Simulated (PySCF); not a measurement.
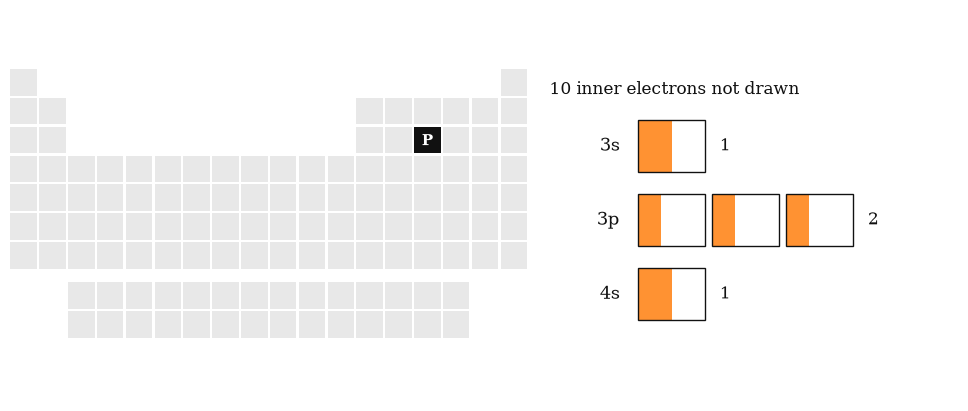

Figure 1. Left, the place of phosphorus in the periodic table; right, the outer shells of the nominal configuration: a box for each of the 2l + 1 orbitals, shaded by the share of the shell that is filled, with the electron count at the right.

P⁺: atomic calculation

- system: P⁺, configuration 1s2 2s2 2p6 3s1 3p2 4s1, multiplicity 5.
- method: unrestricted LDA, aug-cc-pVTZ-DK, spin-free X2C-1e, Gaussian nucleus (PySCF)

The program's output (extracts):
```
damping factor = 0
level_shift factor = 0
DIIS = <class 'pyscf.scf.diis.CDIIS'>
diis_start_cycle = 1
diis_space = 10
diis_damp = 0
SCF conv_tol = 1e-09
SCF conv_tol_grad = None
number electrons alpha = 9  beta = 5
XC functionals = LDA,VWN
    P. A. M. Dirac.,  Math. Proc. Cambridge Philos. Soc. 26, 376 (1930)
    F. Bloch.,  Z. Phys. 57, 545 (1929)
    S. H. Vosko, L. Wilk, and M. Nusair.,  Can. J. Phys. 58, 1200 (1980)
cycle= 1 E= -339.772627337615  delta_E= -0.0069  |g|= 0.0534  |ddm|= 1.62
cycle= 2 E= -339.773676314037  delta_E= -0.00105  |g|= 0.0195  |ddm|= 0.53
cycle= 3 E= -339.774036470654  delta_E= -0.00036  |g|= 0.00528  |ddm|= 0.212
cycle= 4 E= -339.774055429506  delta_E= -1.9e-05  |g|= 0.000752  |ddm|= 0.0479
cycle= 5 E= -339.774056446225  delta_E= -1.02e-06  |g|= 0.000286  |ddm|= 0.0116
cycle= 6 E= -339.774056702635  delta_E= -2.56e-07  |g|= 7.86e-05  |ddm|= 0.00878
cycle= 7 E= -339.774056719494  delta_E= -1.69e-08  |g|= 3.9e-07  |ddm|= 0.00275
cycle= 8 E= -339.774056719495  delta_E= -2.84e-13  |g|= 4.93e-08  |ddm|= 1.08e-05
converged SCF energy = -339.774056719495  <S^2> = 6.0000418  2S+1 = 5.0000167
```

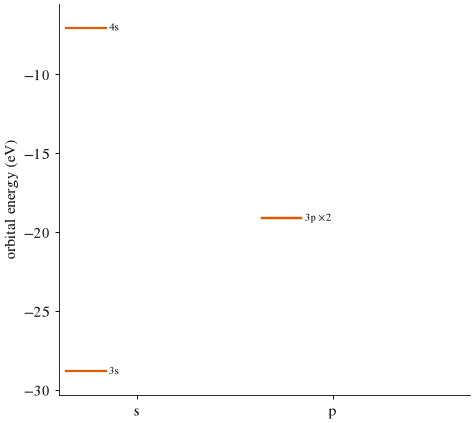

Figure 2. Orbital energies of the mean field, from the top down to −28.8 eV, by angular momentum, α spin at the left of each column and β at the right; ×n counts the orbitals under one label. Empty levels that the record names by l alone aren't drawn. The highest filled orbital is 4s α at −7.03 eV, the lowest empty one s β at −24.0 eV.

Input file:
```python
from pyscf import gto, scf, dft, mp, cc
import basis_set_exchange as bse
mol = gto.M(atom="P 0 0 0", charge=1, spin=4, symmetry="D2h",
            basis=gto.basis.parse(bse.get_basis("aug-cc-pVTZ-DK", elements=["P"], fmt="nwchem")),
            nucmod="G")
mf = dft.UKS(mol, xc="LDA,VWN").sfx2c1e()
mf.irrep_nelec = {'Ag': (4, 2), 'B1u': (2, 1), 'B2u': (2, 1), 'B3u': (1, 1)}
mf.kernel()
```

The script is an equivalent of what the driver set up; the driver started from orbitals of its own, so the log can be shorter than this script's would be, and it computed the properties (radii, ⟨L²⟩, response) afterwards. It held the occupations shell by shell, which the script's counts by irreducible representation don't always enforce.

Results in brief:

- outcome: converged
- total energy: −339.774057 hartree
- ⟨S²⟩: 6.000
- ⟨L²⟩: 4.09
- SCF iterations: 8
- hardware: 1 CPU thread, shared host

Remarks:

The driver held the occupations shell by shell, and empty p levels lie below the filled 4s. This is not the ground configuration of the species. ⟨L²⟩ departs from that of the intended term, so the determinant mixes terms. Limits: populations left the configuration by 0.35 electrons.
